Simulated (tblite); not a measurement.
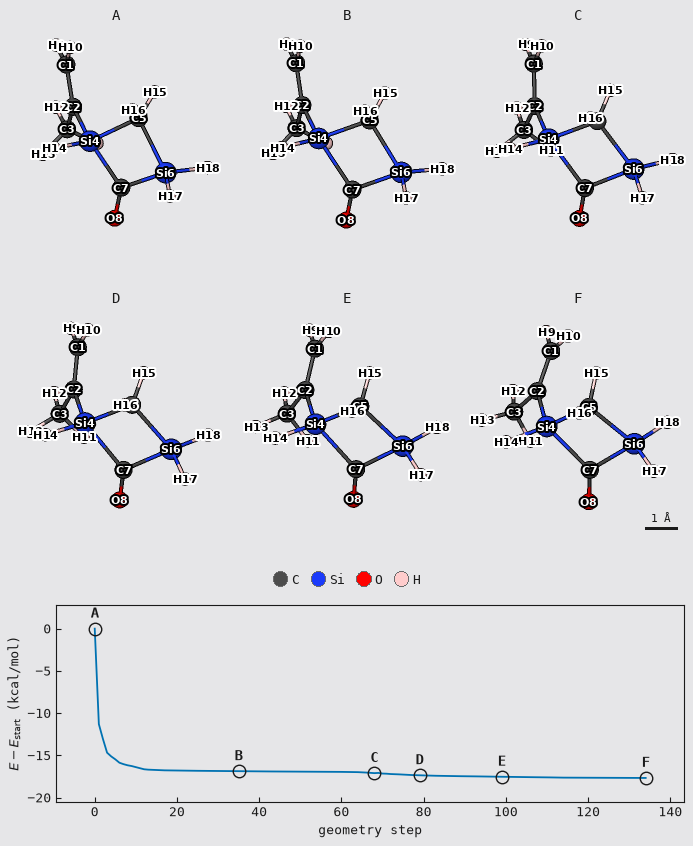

Frames of a relaxation of C5H10OSi2, marked on the history of the run. A ball-and-stick model, seen from a free direction.

The calculation used GFN2-xTB geometry optimisation, gas phase (tblite). 

> What happens along the run?

Over 134 geometry steps the energy falls by 17.7 kcal/mol. The atom that moves furthest after the best rigid fit is H10 (1.21 Å). Largest moves by element: H 1.21 Å, C 0.78 Å, Si 0.43 Å, O 0.38 Å. Among the contacts that change: Si4–C7 1.792 → 1.962 Å, Si4–H14 1.496 → 1.467 Å, Si6–H17 1.490 → 1.460 Å, C2–Si4 1.861 → 1.886 Å. Among the angles between lasting bonds that change: Si4–C5–Si6 86.9° → 96.9°, C2–Si4–C7 117.5° → 109.6°, C5–Si4–H14 109.7° → 117.0°. Among other motions, torsion angles change about C2–Si4 by about 40°, Si4–C5 by about 20°. From step 0 to 35: H17 moves most (0.17 Å), energy −16.9 kcal/mol. From step 35 to 68: H atoms move most (0.35 Å), energy −0.22 kcal/mol. From step 68 to 79: H10 moves most (0.27 Å), energy −0.26 kcal/mol. From step 79 to 99: H10 moves most (0.32 Å), energy −0.17 kcal/mol. From step 99 to 134: H10 moves most (0.30 Å), energy −0.14 kcal/mol.

Cost: the GFN2-xTB geometry optimisation behind this (18 atoms in its input) took 3.8 s of wall time on one thread of Intel Xeon at 2.5 GHz, with a peak memory of 0.18 GiB. The host was shared, so the time is rough.
